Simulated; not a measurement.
# Where in k electrons pass: Cu(110) / one layer of Ni(110) / Cu(110)

Electrons pass Cu(110) / one layer of Ni(110) / Cu(110) along the stacking direction (PBEsol). Each point is one wave vector in the plane, which is kept on the way through; each spin is counted by itself, at 0.01 eV from the Fermi level. The mesh has 28 × 20 points. All parts share one lattice in the plane, so those that would have another are stretched or squeezed there. The atoms stand where they were built, without relaxation.

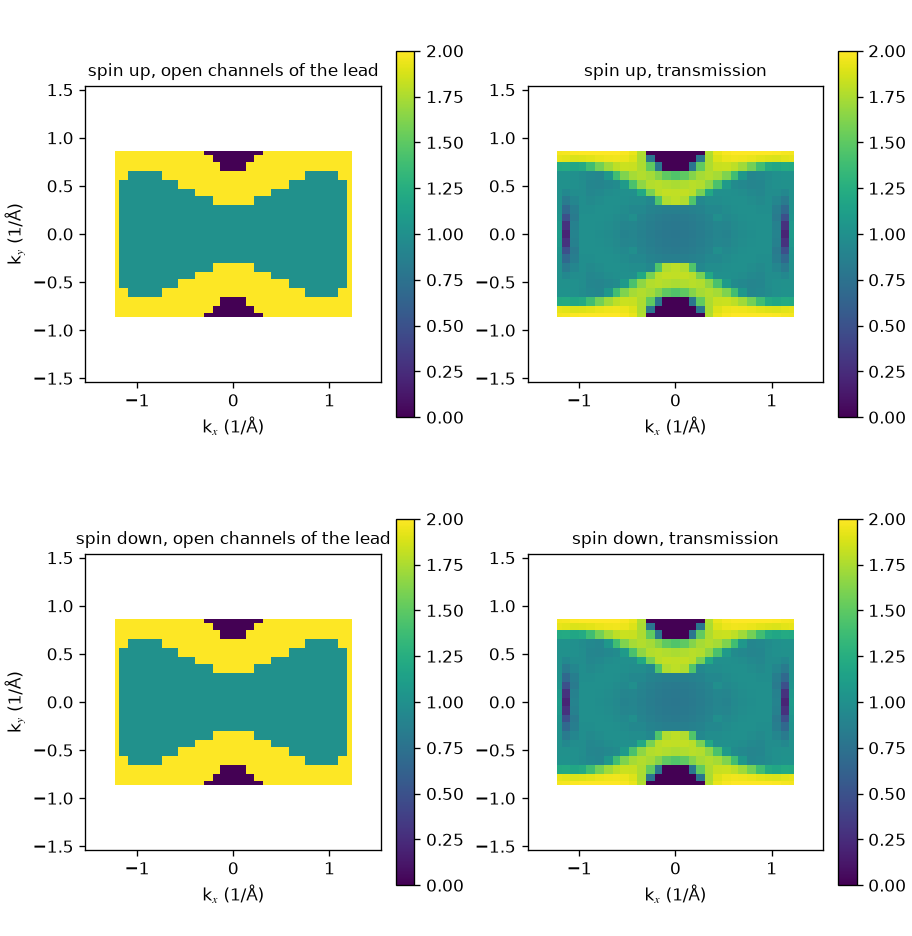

Averaged over the zone for spin up the lead offers 1.36 channels a cell and 1.1 pass, 84 %. Over 4 % of the zone the lead has no channel at this energy, so nothing can pass there. Averaged over the zone for spin down the lead offers 1.36 channels a cell and 1.1 pass, 84 %. Over 4 % of the zone the lead has no channel at this energy, so nothing can pass there.

Unless a measurement is named, the values are calculated.

Measured cost: 34 min on 4 threads of Intel Xeon Platinum 8259CL at 2.50GHz (Skylake/Cascade Lake), shared host (SCF and transmission, PBEsol, spin-polarised, Cu13Ni, 14 atoms, k-mesh 15×10×3, cutoff 420 eV).
